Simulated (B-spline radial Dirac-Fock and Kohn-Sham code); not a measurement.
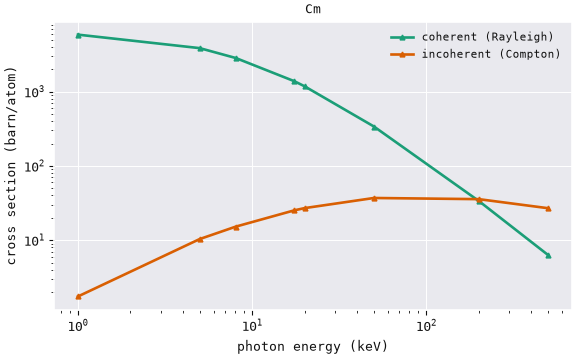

Fig. 1. Coherent and incoherent photon scattering cross sections against photon energy, computed at the marked points and joined by straight lines. The figure is for neutral curium in the configuration [Rn] 5f7 6d1 7s1 7p1, which is not the ground configuration. Method: Thomson × f² and Klein–Nishina × S on Dirac–Fock densities, without anomalous dispersion (computed with a radial B-spline solver).

Coherent scattering falls from 5840 b at 1.00 keV to 6.30 b at 500 keV. Incoherent scattering is largest at 50.0 keV among the points computed (37.0 b), and it overtakes the coherent part between 50.0 keV and 200 keV.
